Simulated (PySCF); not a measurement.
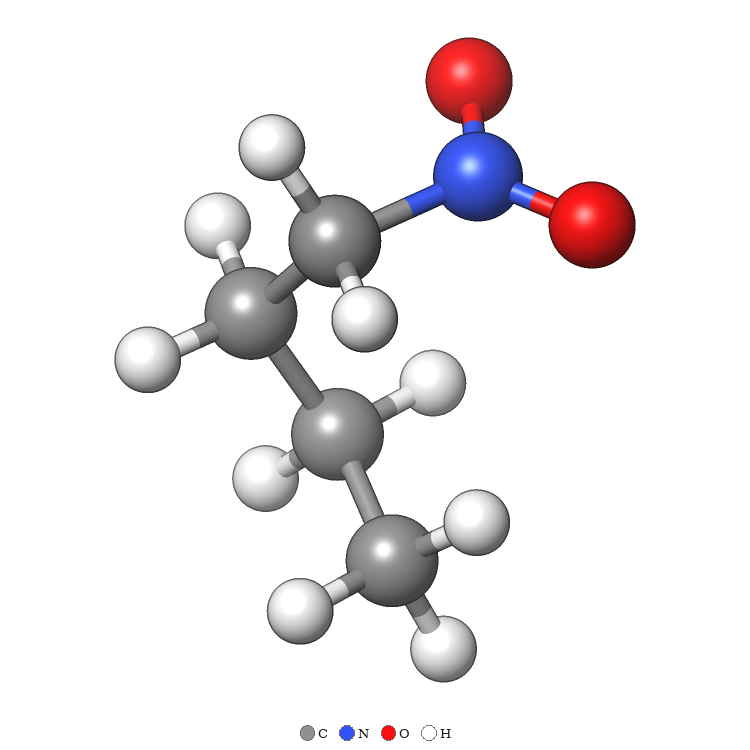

The computed structure is the end point of a PBE0-D3(BJ)/def2-SVP optimisation. No frequency run is at hand to confirm it as a minimum. Level of theory: CAM-B3LYP/pcSseg-1, gas phase (PySCF 2.14.0).

What is the LUMO energy (Kohn–Sham orbital)?

Answer. −0.49 eV.

Give the HOMO energy (Kohn–Sham orbital) at this level.

Answer. −10.06 eV.

Give the dipole moment at this level.

Answer. 3.70 D.

Time and hardware: the CAM-B3LYP/pcSseg-1 NMR shielding run behind this took 25 s of wall time on one thread of Intel Xeon 6975P-C. Shared host.
